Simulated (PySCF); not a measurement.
```xyz
17

B     2.8294    0.5801    0.3223
C     2.3406   -0.8489   -0.0369
B     1.1032   -0.5961   -0.9768
N    -0.2087   -0.3505   -0.4634
C    -0.6043   -0.2799    0.8682
C    -1.9449   -0.0289    0.9192
C    -2.4161    0.0553   -0.4347
C    -1.3389   -0.1418   -1.2483
H     3.5432    1.2017   -0.4320
H     2.4552    1.1224    1.3379
H     3.0892   -1.3919   -0.6336
H     2.0323   -1.4206    0.8516
H     1.2138   -0.5652   -2.1789
H     0.1196   -0.4058    1.6693
H    -2.5396    0.0851    1.8238
H    -3.4381    0.2432   -0.7583
H    -1.2563   -0.1556   -2.3325
```

Geometry: PBE0-D3(BJ)/def2-SVP.

Theory: PySCF, CAM-B3LYP/def2-SVPD, SCF density, gas phase.

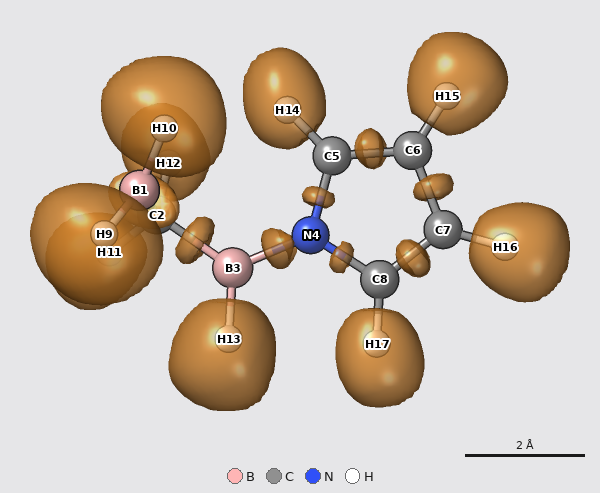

C5H9B2N (SMILES BCBn1cccc1). Isosurface of the ELF at 0.85 (orange), seen across its widest extent. Only the valence region is drawn (cores and ρ < 0.01 e/Å³ removed).

> What do the ELF domains correspond to?

At this value the surface marks out two regions between bonded B–C atoms (shared pairs), one region between bonded B–N atoms (shared pairs), three regions between bonded C–C atoms (shared pairs), two regions between bonded C–N atoms (shared pairs) and nine regions around hydrogen nuclei.

Values along some short contacts:
C–C (1.36 Å): the ELF peaks at about 0.95 between the atoms, as expected for localised, covalent bonding. C–N (1.39 Å): the ELF peaks at about 0.95 between the atoms; localised, covalent bonding.

Timing: the TDDFT CAM-B3LYP/def2-SVPD run behind this (17 atoms in its input) needed 2.8 min of wall time on one thread of Arm Neoverse V1, with a peak memory of 1.3 GiB. The host was shared with other jobs, which can slow a run.
